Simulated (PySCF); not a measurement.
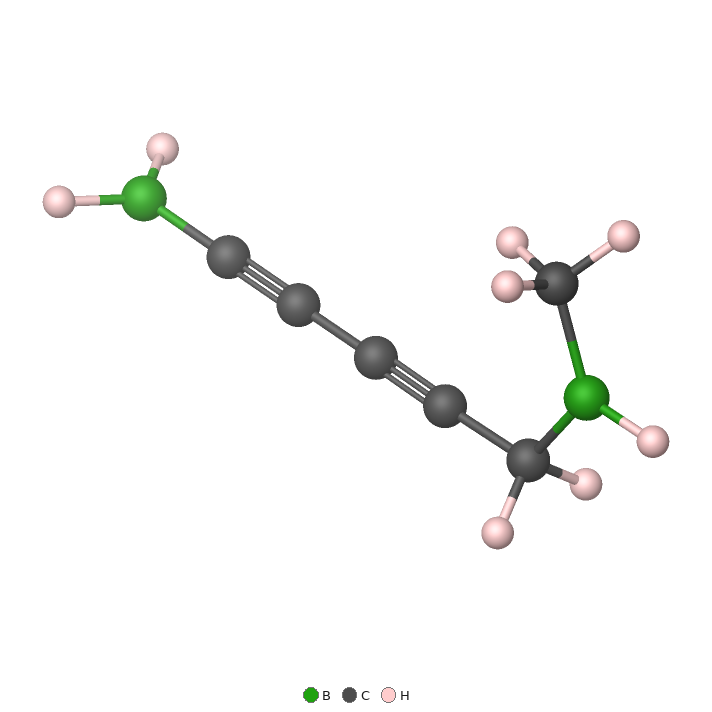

The geometry was computed by an optimisation with GFN2-xTB. No frequency run is at hand to confirm it as a minimum. Method: CAM-B3LYP/def2-SVPD, gas phase (PySCF 2.14.0). Excitations: vertical, linear response.

**Give the lowest vertical singlet excitation at this level.**

3.09 eV.

**Give the LUMO energy (Kohn–Sham orbital) at this level.**

−1.36 eV.

**Estimate the brightest of the 8 lowest singlets.**

6.41 eV.

**Give the mean static polarisability at this level.**

114.6 bohr³.

The geometry is semi-empirical. Around B such bond lengths and angles can be off by a tenth of an ångström or more and by several degrees, and values that hang on the shape move with them.

The TDDFT CAM-B3LYP/def2-SVPD run behind this (16 atoms in its input) took 55 s of wall time on one thread of Arm Neoverse V1, with a peak memory of 1 GiB. The host was shared with other jobs, which can slow a run.
